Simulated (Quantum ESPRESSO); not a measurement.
# Gap and tunnelling decay at a withheld lattice constant: BN, zinc blende or diamond type

How the rows were computed: Quantum ESPRESSO 7.5 (pw.x, pwcond.x with ikind = 0), PBE, GBRV ultrasoft, cubic crystals. κ is the slowest decay along [001] at mid-gap among three points across the current.

```tsv
a (Å)	gap on the mesh (eV)	κ (1/Å)
3.412	4.646	0.383
3.521	4.557	0.381
3.630	4.461	0.380
3.739	4.357	0.379
```

One more run was made and is withheld. What are gap and κ at a = 3.848 Å?

**Worked estimate.** A line through the rows at 3.630 and 3.739 Å gives a gap of 4.461 + 2.000 × (4.357 − 4.461) = 4.25 eV and κ = 0.378 1/Å. The two-band model κ = 0.5123 √(m* E_g/4) needs m* = 0.493 at 3.630 Å; with that mass and the new gap, κ = 0.371 1/Å.

What the calculation gave: The gap is 4.247 eV and κ = 0.378 1/Å. The line misses the gap by +0.006 eV and κ by +0.0 %; the two-band estimate misses κ by −1.8 %.

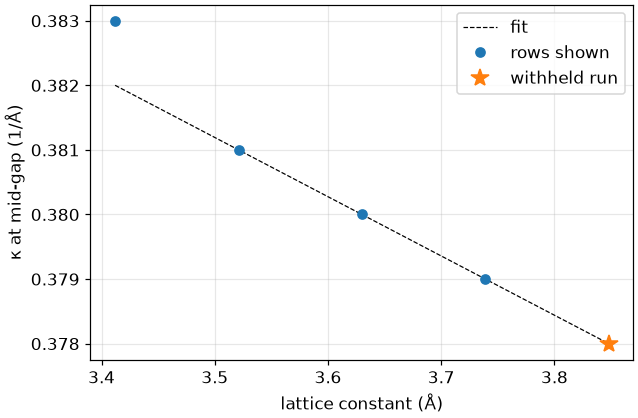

The rows shown, the fit and the withheld run.

Caveats: The structure type is imposed. Local and semilocal gaps and decay constants are too small; no spin-orbit coupling. For an indirect gap m* is a fitting number alone.

Wall times in the study that this comes from, which may hold more runs than are used here (PBE, BN, 4 atoms), all on 4 MPI ranks of Intel Xeon at 2.70GHz, shared host:

| program | run | k-mesh | cutoff | runs | wall time |
| --- | --- | --- | --- | --- | --- |
| Quantum ESPRESSO's pw.x | SCF | 8×8×6 | 40 Ry | 5 | 2.7 to 4.8 s each |
| Quantum ESPRESSO's pwcond.x | complex bands | – | – | 5 | 17 to 34 s each |

Each time is that of one step. Some steps read the files of earlier runs, which need not all be listed here.

[Logs are printed without paths, hosts, clocks, repeated set-up lines and the standing remarks that a program may print on its own settings, such as how far it seeks lower states.]
